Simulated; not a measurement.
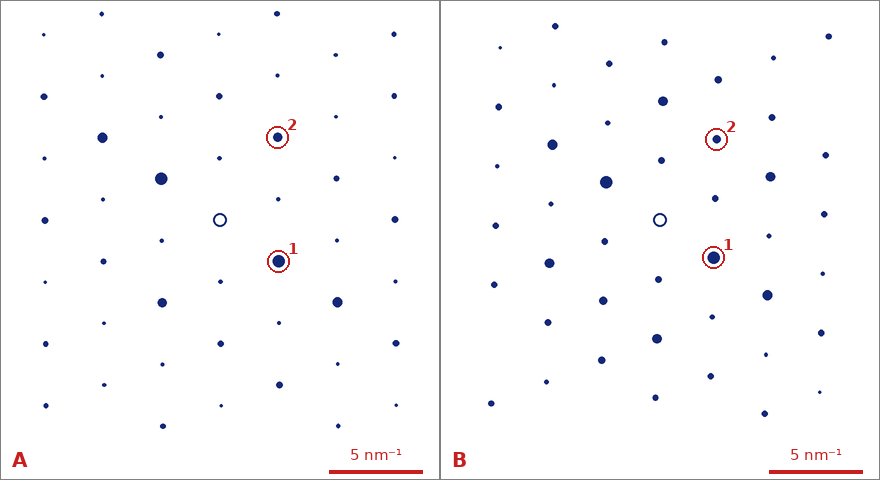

Kinematic electron diffraction patterns (300 kV, B = 0.5 Å², same scale) along [111] of the run's own cell, for the start and the end of one relaxation of YGeF with DFT, PAW plane waves, r2scan. k mesh 7×7×7. The start is a generated model structure, and the relaxation ends in the nearest stationary point of its symmetry, not necessarily the ground state. Spot 1 is -1 1 0 and spot 2 is -1 -1 2 in both.

Start structure:

```
Ge F Y
1.0
     0.00000    3.98624    0.00000
     3.98624    0.00000    0.00000
     1.99312    1.99312   -7.51075
Ge F Y
2 2 2
Direct
  0.13600 0.13600 0.72800
  0.86400 0.86400 0.27200
  0.50000 0.00000 0.00000
  0.00000 0.50000 0.00000
  0.33300 0.33300 0.33400
  0.66700 0.66700 0.66600
```

### Which pattern belongs to the start structure, and which to the relaxed one?

B is the start: its cell gives d(1) = 2.819 Å, d(2) = 1.872 Å and an angle of 90.0°. A is the relaxed structure, with d(1) = 2.582 Å (-8.4 %), d(2) = 1.836 Å (-1.9 %) and 90.0°.

### Name reflections whose intensity changes strongly on relaxation.

1 2 -3 goes from 8.4 to 0.16 % of the strongest spot; 0 2 -2 goes from 34 to 4.8 % of the strongest spot.

### Summarise the relaxation behind the change.

The volume changed by -12.5 % to 17.40 Å³ an atom; with the mean shift removed, the atoms moved by up to 1.22 Å relative to the cell; the space group stayed I4/mmm (No. 139); the free energy fell by 1100 meV an atom. Relaxed cell: a = 3.652 Å, b = 3.652 Å, c = 8.244 Å, α = 77.20°, β = 77.20°, γ = 90.00°.

The run behind this (6 atoms in its input) took 3.9 min (wall time) on 2 threads of Arm Neoverse V2. Command: `dft run input.yaml --threads 2 --pin off --max-ram 3584MiB --backend cpu --events-out ev --progress --plain --runs-dir out`. The host was shared, so the time is rough. The program was a development build.
